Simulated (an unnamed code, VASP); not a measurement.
## Cross-check of GaSb between VASP and the unnamed code

One calculation is typed for both programs; each brings its own data sets and cutoff. How far apart do they land? The cell is generated by rule, not measured, and may not be a known phase. The cell comes out of the VASP series on this material, whose earlier steps may have relaxed, scaled or displaced it; both programs get it as it stands.

Main program and level: unnamed code; plane waves, with VASP 6.6.1 beside it; single point at r2SCAN, spin-orbit coupling.

**1. The structure**

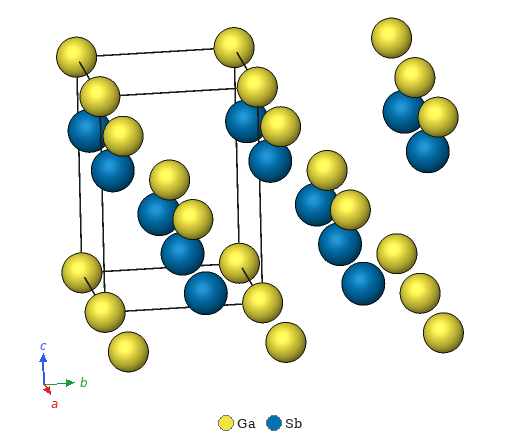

The cell as given, slightly off an axis (gallium yellow, antimony blue). 2×2×1 cells are drawn. This picture shows the conventional cell, with its axes. Some periodic images of atoms are drawn too.

As a file:

```cif
data_structure
_symmetry_space_group_name_H-M 'I-4m2'
_symmetry_Int_Tables_number 119
_cell_length_a 4.3438
_cell_length_b 4.3438
_cell_length_c 6.0848
_cell_angle_alpha 90.000
_cell_angle_beta 90.000
_cell_angle_gamma 90.000
_cell_volume 114.81
loop_
_atom_site_label
_atom_site_type_symbol
_atom_site_symmetry_multiplicity
_atom_site_Wyckoff_symbol
_atom_site_fract_x
_atom_site_fract_y
_atom_site_fract_z
_atom_site_occupancy
Ga1 Ga 2 a 0.00000 0.00000 0.00000 1
Sb1 Sb 2 c 0.00000 0.50000 0.25000 1
```

**2. VASP: single point, r2SCAN, spin-orbit coupling**

With cell and atoms fixed, the geometry can't cause a difference; cores, projectors, grids and the points listed under the comparison can.

Lines of VASP's logs that name or quote its potential files are left out.

Input file INCAR:

```
SYSTEM = GaSb
PREC = Accurate
ENCUT = 450
EDIFF = 1E-06
NELM = 100
ISMEAR = 0
SIGMA = 0.02
LREAL = .FALSE.
ALGO = Normal
METAGGA = R2SCAN
LASPH = .TRUE.
LNONCOLLINEAR = .TRUE.
MAGMOM = 0 0 0 0 0 0
NBANDS = 28
GGA_COMPAT = .FALSE.
LSORBIT = .TRUE.
LWAVE = .FALSE.
LCHARG = .FALSE.
KPAR = 2
```

Input file POSCAR:

```
GaSb
1.0
    0.0000000000      3.0715338520      3.0423943080
    3.0715338520      0.0000000000      3.0423943080
    3.0715338520      3.0715338520      0.0000000000
Ga Sb
1 1
Direct
    0.0000000000      0.0000000000      0.0000000000
    0.2500000000      0.2500000000      0.2500000000
```

Input file KPOINTS:

```
Automatic mesh
0
Gamma
7 7 7
0 0 0
```

Input file KPOINTS_OPT:

```
Line mode
6
Line-mode
Reciprocal
  0.00000000   0.00000000   0.00000000
  0.02421060   0.02421060   0.00000000

  0.00000000   0.00000000   0.00000000
  0.00000000  -0.02444249  -0.02444249

  0.31000000   0.31000000   0.00000000
  0.50000000   0.50000000   0.00000000

  0.00000000   0.31000000   0.31000000
  0.00000000   0.50000000   0.50000000

  0.45000000   0.45000000   0.45000000
  0.50000000   0.50000000   0.50000000

  0.45000000   0.00000000   0.00000000
  0.50000000   0.00000000   0.00000000

  0.42500000   0.42500000   0.00000000
  0.42500000   0.44944249   0.02444249

  0.50000000   0.50000000   0.50000000
  0.48271655   0.51728345   0.50000000
```

Potentials, in the order of the species: Ga_d and Sb (PBE family, release 64).

Started as:

```console
mpirun -np 2 vasp_ncl
```

Numbers of over 12 decimals in the logs are rounded to 6 here.

Log:

```text
[banner, memory and clock lines left out]
running    2 mpi-ranks, on    1 nodes
 distrk:  each k-point on    1 cores,    2 groups
 distr:  one band on    1 cores,    1 groups

 POSCAR found type information on POSCAR GaSb
 POSCAR found :  2 types and       2 ions
|                                                                             |
|               ----> ADVICE to this user running VASP <----                  |
|                                                                             |
|     You enforced a specific xc type in the INCAR file but a different       |
|     [... a line on the potential file left out ...]
|     I HOPE YOU KNOW WHAT YOU ARE DOING!                                     |
|                                                                             |

 LDA part: xc-table for (None), standard interpolation
 POSCAR, INCAR and KPOINTS ok, starting setup
 FFT: planning ... GRIDC
 FFT: planning ... GRID_SOFT
 FFT: planning ... GRID
 WAVECAR not read
 entering main loop
       N       E                     dE             d eps       ncg     rms          rms(c)
DAV:   1     0.828882518647E+02    0.82888E+02   -0.78112E+03  3392   0.153E+03
DAV:   2    -0.258783264945E+02   -0.10877E+03   -0.10470E+03  3632   0.386E+02
DAV:   3    -0.390686836932E+02   -0.13190E+02   -0.13013E+02  3856   0.109E+02
DAV:   4    -0.394797726219E+02   -0.41109E+00   -0.41010E+00  3816   0.211E+01
DAV:   5    -0.394896397017E+02   -0.98671E-02   -0.98650E-02  3948   0.316E+00    0.329E+00
DAV:   6    -0.376547046561E+02    0.18349E+01   -0.34268E-01  3668   0.967E+00    0.222E+00
DAV:   7    -0.376532924962E+02    0.14122E-02   -0.64642E-02  3712   0.318E+00    0.124E+00
DAV:   8    -0.376562370960E+02   -0.29446E-02   -0.12022E-02  3844   0.910E-01    0.287E-01
DAV:   9    -0.376555754717E+02    0.66162E-03   -0.11680E-03  4100   0.574E-01    0.129E-01
DAV:  10    -0.376555598050E+02    0.15667E-04   -0.23978E-03  3928   0.771E-01    0.512E-02
DAV:  11    -0.376554931640E+02    0.66641E-04   -0.26973E-04  3932   0.264E-01    0.291E-02
DAV:  12    -0.376554783539E+02    0.14810E-04   -0.75896E-05  4272   0.135E-01    0.613E-03
DAV:  13    -0.376554753901E+02    0.29638E-05   -0.59713E-06  3424   0.236E-02    0.474E-03
DAV:  14    -0.376554755625E+02   -0.17239E-06   -0.16581E-07  2116   0.418E-03
   1 F= -.37655476E+02 E0= -.37655476E+02  d E =-.159290E-13  mag=     0.0000     0.0000    -0.0000
 Start KPOINTS_OPT (optional k-point list driver)
k-point batch [1-48\48]
       N       E                     dE             ncg
DAV:   1     0.739149597013E+03   -0.15768E+05     2748
DAV:   2    -0.444069221457E+04   -0.51798E+04     2944
DAV:   3    -0.508221596501E+04   -0.64152E+03     3252
DAV:   4    -0.510318918716E+04   -0.20973E+02     3156
DAV:   5    -0.510373376956E+04   -0.54458E+00     3372
DAV:   6    -0.510376007345E+04   -0.26304E-01     3744
DAV:   7    -0.510376036206E+04   -0.28860E-03     3480
DAV:   8    -0.510376036636E+04   -0.43002E-05     2588
DAV:   9    -0.510376036680E+04   -0.44309E-06     1972
```

OUTCAR, selected parts (step 2):

```text
ion  position               nearest neighbor table
   1  0.000  0.000  0.000-   2 2.65   2 2.65   2 2.65   2 2.65
   2  0.250  0.250  0.250-   1 2.65   1 2.65   1 2.65   1 2.65

  LATTYP: Found a body centered tetragonal cell.
 ALAT       =     4.3438048308
 C/A-ratio  =     1.4007969633

 Subroutine GETGRP returns: Found  8 space group operations
 (whereof  8 operations were pure point group operations)

The static configuration has the point symmetry D_2d.

 Found     58 irreducible k-points:

   k-points           NKPTS =     58   k-points in BZ     NKDIM =     58   number of bands    NBANDS=     28

   dimension x,y,z NGX =    30 NGY =   30 NGZ =   30
   dimension x,y,z NGXF=    60 NGYF=   60 NGZF=   60

   ENCUT  =  450.0 eV  33.07 Ry    5.75 a.u.   7.48  7.48  7.51*2*pi/ulx,y,z

   NELECT =      18.0000    total number of electrons

 k-points in reciprocal lattice and weights: Automatic mesh
   0.00000000  0.00000000  0.00000000       0.003
   0.14285714 -0.00000000  0.00000000       0.012
  -0.14285714  0.00000000  0.00000000       0.012
   0.28571429 -0.00000000  0.00000000       0.012
  -0.28571429  0.00000000  0.00000000       0.012
   0.42857143 -0.00000000  0.00000000       0.012
  -0.42857143  0.00000000  0.00000000       0.012
   0.14285714  0.14285714  0.00000000       0.006
   0.28571429  0.14285714  0.00000000       0.012
[...]
-0.42857143  0.14285714  0.42857143       0.023
  -0.28571429  0.14285714  0.42857143       0.023

 average (electrostatic) potential at core
       1 -70.5683       2 -92.7729

 E-fermi :   4.9968

 k-point     1 :       0.0000    0.0000    0.0000
  band No.  band energies     occupation
    ...
     14       4.1959      1.00000
     15       4.8615      1.00000
     16       4.8615      1.00000
     17       4.9017      1.00000
     18       4.9017      1.00000
     19       5.0903      0.00000
     20       5.0903      0.00000
     21       7.5033      0.00000
     22       7.5033      0.00000
     23       7.6980      0.00000
    ...

 k-point     2 :       0.1429   -0.0000    0.0000
  band No.  band energies     occupation
    ...
     14       2.3528      1.00000
     15       4.1126      1.00000
     16       4.1152      1.00000
     17       4.5379      1.00000
     18       4.5386      1.00000
     19       5.9828      0.00000
     20       5.9849      0.00000
     21       8.0069      0.00000
     22       8.0118      0.00000
     23       8.1629      0.00000
    ...

 k-point     3 :      -0.1429    0.0000    0.0000
  band No.  band energies     occupation
    ...
     14       2.3528      1.00000
     15       4.1126      1.00000
     16       4.1152      1.00000
     17       4.5379      1.00000
     18       4.5386      1.00000
     19       5.9828      0.00000
     20       5.9849      0.00000
     21       8.0069      0.00000
     22       8.0118      0.00000
     23       8.1629      0.00000
    ...

  Total        0.0342494      0.0342494      0.2023475      0.0000000      0.0000000      0.0000000
  in kB        0.9558900      0.9558900      5.6474497      0.0000000      0.0000000      0.0000000
  external PRESSURE =       2.5197432 kB  Pullay stress =       0.0000000 kB

  energy-cutoff  :      450.00
  volume of cell :       57.41
      direct lattice vectors                 reciprocal lattice vectors
     0.000000000  3.071533852  3.042394308    -0.162785118  0.162785118  0.164344246
     3.071533852  0.000000000  3.042394308     0.162785118 -0.162785118  0.164344246
     3.071533852  3.071533852  0.000000000     0.162785118  0.162785118 -0.164344246

 POSITION                                       TOTAL-FORCE (eV/Angst)
 -----------------------------------------------------------------------------------
      0.00000      0.00000      0.00000        -0.000000     -0.000000      0.000000
      1.53577      1.53577      1.52120         0.000000      0.000000      0.000000
 -----------------------------------------------------------------------------------
    total drift:                               -0.000002     -0.000002     -0.000003

  FREE ENERGIE OF THE ION-ELECTRON SYSTEM (eV)
  ---------------------------------------------------
  free  energy   TOTEN  =       -37.6554755625 eV

  energy  without entropy=      -37.6554755625  energy(sigma->0) =      -37.65547556

 Spin-Orbit-Coupling matrix elements
 Ion:    1  E_soc:     -0.0118856
 Ion:    2  E_soc:     -0.1153514

[... 3 further parts left out ...]
```

The run ends at a pressure of 0.25 GPa.

**3. The unnamed code: single point, r2SCAN, spin-orbit coupling**

The unnamed code runs on its fully relativistic PAW (standard-fr) files.

The same cell, functional, mesh and smearing now go to the unnamed code, which takes its cutoff from its data sets.

Input file input.yaml:

```yaml
crystal:
  lattice:
    - [0.0, 3.071533852, 3.042394308]
    - [3.071533852, 0.0, 3.042394308]
    - [3.071533852, 3.071533852, 0.0]
  atoms:
    - { symbol: Ga, position: [0.0, 0.0, 0.0] }
    - { symbol: Sb, position: [0.25, 0.25, 0.25] }
hamiltonian:
  xc: r2scan
  pseudopotentials: { kind: paw_fr }
magnetization:
  noncollinear: true
  spin_orbit: true
kpoints:
  mp_grid: { grid: [7, 7, 7] }
scf:
  occupations: { method: gaussian, width: 0.02 }
  n_extra_bands: 8
output:
  forces: true
  stress: true
  eigenvalues: true
```

Started as:

```console
dft run input.yaml --threads 2 --pin off --max-ram 4608MiB --backend cpu --events-out ev --progress --plain --runs-dir out
```

Log:

```text
scf.n_extra_bands = 8 over 28 filled bands (N_el = 28.0): the run solves 36 bands
Engine: dft, aarch64-unknown-linux-gnu
Pseudopotentials: kind: paw_fr
Pseudopotential: Ga, paw_fr, valence charge 13, recommended cutoff 500 eV (meta_gga), Ga.paw#standard-fr
Pseudopotential: Sb, paw_fr, valence charge 15, recommended cutoff 500 eV (meta_gga), Sb.paw#standard-fr
Functional definition: r2SCAN
  parameter k0 = 0.174
  parameter k1 = 0.065
  parameter a1 = 4.9479
  exchange = r2scan_x(k0 = k0, k1 = k1, a1 = a1)
  correlation = r2scan_c
non-collinear run that drives no moment, with spin-orbit: no starting moment large enough to seed its density (crystal.atoms[].spin), no starting occupations that ask for one, no magnetisation constraint and no magnetic field, so the semilocal B_xc is pinned to zero
Crystal: 2 atoms, lattice volume = 57.406 Å³
Basis set: ecut = 500 eV, 1459 PW (Γ), exchange–correlation on 128×128×128 points (64 copies of the dense FFT grid, shifted against one another)
Bands: 36, of which v1, the nominal top of the filled ones, is band 28 counted from 1 (27 counted from 0)
Symmetry: 8 space group operations + 8 with time reversal
Magnetic group: BNS 119.316 (UNI 976), of the structure as read, at distance tolerance 3.9e-5 Å
k-points: 40 of 343 (time reversal used)
Projection manifold: j_resolved (fully-relativistic pseudo-atomic orbitals)
Non-local potential: Ga, projectors of the file, l = 0: 2, l = 1: 4, l = 2: 6, l = 3: 2
Non-local potential: Sb, projectors of the file, l = 0: 2, l = 1: 4, l = 2: 4, l = 3: 4
PAW form: soft (Blöchl's): semilocal exchange-correlation on the pseudo side does not see the compensation charge
PAW frozen core: Ga, regenerated for the run's functional (the file was generated under x = pbe(κ = 0.804, μ = 0.219515), c = pbe(β = 0.066725))
PAW frozen core: Sb, regenerated for the run's functional (the file was generated under x = pbe(κ = 0.804, μ = 0.219515), c = pbe(β = 0.066725))
PAW one-centre angular grid: Ga, 590 points (default); XC on 224 Gauss nodes
PAW one-centre angular grid: Sb, 590 points (default); XC on 224 Gauss nodes
Initial density: superposition of atomic densities (chi_scale 0.1, normalization cell, long waves kept (reshape's long-wave potential 0.00 eV rms))
Initial wavefunctions: pseudopotential atomic-orbital guess
Functional: x = r2scan, c = r2scan; τ floored in thin density (d = 2e-4 eV/Å³)
iter 1 solved again at ethr=1.46e-3 eV; its pass at ethr=3.10e-3 eV (dr2=4.08e-1 eV) is discarded
SCF iter   1: F=—  HF=-10276.552265 eV  |F-HF|=—  |Δ(HF+E_count)|=         —  Δρ=3.14e-2  dr2=4.13e-1  dr2_τ=1.00e-3  dr2_m=0.00e0 (ungated)  ethr=1.46e-3  |M|=0.00e0 ∫|m|=0.00e0 μB  |m|>n=0.0e0 m-floor=0.0e0 τ_xc=0.0e0  β_m=0.30  ⟨swp⟩=1.2  Hψ=9468  notcnv=0
preconditioner: auto → none  [insulator: Δε(μ)=0.044 eV  Ē_g=15.559 eV  σ=0.020 eV  W_gap=0.87  n_scr=14 (ndim 8)  ℏωp=20.8 eV  f_vac=0.007  D(μ)=0.13/eV (n_scr^D=0)  ε∞_Penn≈2.8]
SCF iter   2: F=—  HF=-10276.564288 eV  |F-HF|=—  |Δ(HF+E_count)|=   1.20e-2  Δρ=2.16e-2  dr2=1.69e-1  dr2_τ=4.14e-4  dr2_m=0.00e0 (ungated)  ethr=1.46e-3  |M|=0.00e0 ∫|m|=0.00e0 μB  |m|>n=0.0e0 m-floor=0.0e0 τ_xc=0.0e0  β_m=0.54  ⟨swp⟩=2.1  Hψ=1771  notcnv=0
SCF iter   3: F=—  HF=-10276.583999 eV  |F-HF|=—  |Δ(HF+E_count)|=   1.97e-2  Δρ=5.59e-3  dr2=1.17e-2  dr2_τ=4.94e-5  dr2_m=0.00e0 (ungated)  ethr=6.02e-4  |M|=0.00e0 ∫|m|=0.00e0 μB  |m|>n=0.0e0 m-floor=0.0e0 τ_xc=0.0e0  β_m=0.52  ⟨swp⟩=3.0  Hψ=2482  notcnv=0
SCF iter   4: F=—  HF=-10276.581635 eV  |F-HF|=—  |Δ(HF+E_count)|=   2.36e-3  Δρ=6.71e-4  dr2=1.14e-4  dr2_τ=1.13e-6  dr2_m=0.00e0 (ungated)  ethr=4.18e-5  |M|=0.00e0 ∫|m|=0.00e0 μB  |m|>n=0.0e0 m-floor=0.0e0 τ_xc=0.0e0  β_m=0.53  ⟨swp⟩=3.1  Hψ=2718  notcnv=0
SCF iter   5: F=—  HF=-10276.581677 eV  |F-HF|=—  |Δ(HF+E_count)|=   4.18e-5  Δρ=3.01e-4  dr2=1.79e-5  dr2_τ=1.06e-7  dr2_m=0.00e0 (ungated)  ethr=4.08e-7  |M|=0.00e0 ∫|m|=0.00e0 μB  |m|>n=0.0e0 m-floor=0.0e0 τ_xc=0.0e0  β_m=0.63  ⟨swp⟩=2.0  Hψ=2160  notcnv=0
SCF iter   6: F=—  HF=-10276.581708 eV  |F-HF|=—  |Δ(HF+E_count)|=   3.10e-5  Δρ=3.81e-5  dr2=4.01e-7  dr2_τ=3.40e-9  dr2_m=0.00e0 (ungated)  ethr=6.40e-8  |M|=0.00e0 ∫|m|=0.00e0 μB  |m|>n=0.0e0 m-floor=0.0e0 τ_xc=0.0e0  β_m=0.65  ⟨swp⟩=3.0  Hψ=2560  notcnv=0
SCF iter   7: F=-10276.581708 eV  HF=-10276.581708 eV  |F-HF|=2.55e-8  |Δ(HF+E_count)|=   4.63e-7  Δρ=1.09e-5  dr2=4.05e-8  dr2_τ=2.33e-10  dr2_m=0.00e0 (ungated)  ethr=3.57e-10  |M|=0.00e0 ∫|m|=0.00e0 μB  |m|>n=0.0e0 m-floor=0.0e0 τ_xc=0.0e0  ⟨swp⟩=6.9  Hψ=6353  notcnv=0
SCF 1 converged in 7 iterations: F = -10276.581708 eV  dr2 = 4.05e-8
  greatest PAW one-centre occupation: 0.993 electrons in one spin orbital (limit 2), on the Ga atom at site 0 (counted from 0), in its partial waves of l = 2
SCF converged after 7 iterations
Magnetization: |M| = 0.0000 μB,  M = (+0.0000, +0.0000, +0.0000) μB
Absolute magnetization: 0.0000 μB (∫|m|)
  site 0: m = (+0.0000, +0.0000, +0.0000) μB, |m| = 0.0000 μB  (R = 1.09 Å)
  site 1: m = (+0.0000, +0.0000, +0.0000) μB, |m| = 0.0000 μB  (R = 1.09 Å)
Free energy (F): -10276.581708 eV
Harris-Foulkes:  -10276.581708 eV  (|F-HF|=2.55e-8)
Internal energy: -10276.581708 eV  (E = F + TS)
E sigma→0 (E₀):  -10276.581708 eV
Fermi energy:    7.831860 eV
--- Per-component energies (eV) ---
  E_band       = -280.156615
  E_kinetic    = 321.647519
  E_local      = -3920.841693  (includes V_loc(G=0)·N_el)
  E_nonlocal   = 790.820262
  E_hartree    = 1806.782461
  E_xc         = -189.416006
  E_vxc        = -161.793539  (∫ρ·V_xc dr)
  E_paw        = -6593.771753  (= ΣΔE_a)
  E_vpaw       = -933.623459  (= ΣTr[D̂ρ^β])
  E_aug_tail   = -0.000041  (compensation charges beyond the density's cutoff)
  E_vtau       = 10.074208  (kinetic-family band-sum trace: ∫τ·v_τ [+ j·A + Jᵃ·Aᵃ] dr)
  E_ewald      = -2491.681049
  E_core_change = -0.121407  (= ΣΔE_core)
  E_smearing   = -0.000000  (= −TS)
  E_closure    = -0.000000  (closes the sum)
  Σ components = -10276.581708   (vs F -10276.581708, Δ=0.00e0)
--- Forces (eV/Å), atoms counted from 1 ---
  atom   1  Ga    -0.00000000    -0.00000000    -0.00000000
  atom   2  Sb     0.00000000     0.00000000     0.00000000
  max |Σ_I F_I| component: 5.55e-17 eV/Å
--- Stress (GPa, compression-positive) ---
        0.059676      -0.000000       0.000000
       -0.000000       0.059676      -0.000000
        0.000000      -0.000000       0.527042
  P = ⅓ Tr σ = 0.2155 GPa (2.155 kbar)
--- Band table (eV; the first three rows and the last of 40) ---
  k-point 0: bands = [... 24 lower, 7.6871, 7.6871, 7.7273, 7.7273, 7.9364, 7.9364, 10.3393, 10.3393, ... 4 higher]
  k-point 1: bands = [... 24 lower, 6.9308, 6.9334, 7.3651, 7.3657, 8.8224, 8.8246, 10.8430, 10.8480, ... 4 higher]
  k-point 2: bands = [... 24 lower, 6.4138, 6.4148, 6.8304, 6.8306, 8.4879, 8.4885, 11.3915, 11.3930, ... 4 higher]
  k-point 39: bands = [... 24 lower, 4.1051, 4.2717, 4.8918, 4.9227, 8.8298, 8.8642, 9.8898, 9.9557, ... 4 higher]
```

Run time: 38 s. Hardware: 2 threads of Arm Neoverse N1, shared host; peak memory 0.74 GiB.

The run ends at a pressure of 0.22 GPa.

**4. Side by side**

Known differences besides the PAW data sets themselves: spin-orbit coupling enters by fully relativistic files in the unnamed code and inside the spheres in VASP; VASP keeps PBE cores, the unnamed code makes them for the functional; the data sets hold 28 valence electrons in the unnamed code (fully relativistic PAW (standard-fr) files) and 18 in VASP; the cutoff is 500 eV in the unnamed code and 450 eV in VASP. Total energies have different zeros and are not compared.

The two programs side by side:

```
              quantity  unnamed  VASP  difference
        pressure (GPa)    0.22   0.25       -0.04
gap on the k mesh (eV)   0.209  0.189      +0.021
```

The unnamed code's pressure holds a Pulay correction of 0.03 GPa; VASP's holds none.

**5. What came out**

| Property | Result |
| --- | --- |
| difference in gap on the k mesh (single point, r2SCAN, spin-orbit coupling) | 0.021 eV |

What this shows: The difference in gap on the k mesh is 0.021 eV (single point, r2SCAN, spin-orbit coupling), within the 0.08 eV picked in this series as the mark of a large difference. 2 further runs on this material are not shown. Differences of this kind measure data sets and numerical settings, not the functional's error against experiment.

[Lines on the potential files, build, host, timing and source positions are cut from VASP's logs without a mark.]

[Logs are printed without paths, hosts, clocks, repeated set-up lines and the standing remarks that a program may print on its own settings, such as how far it seeks lower states.]

[Hosts, paths, dates, database ids (printed as entryN), source tags and the programs' standing remarks are cut or masked in the printed files.]
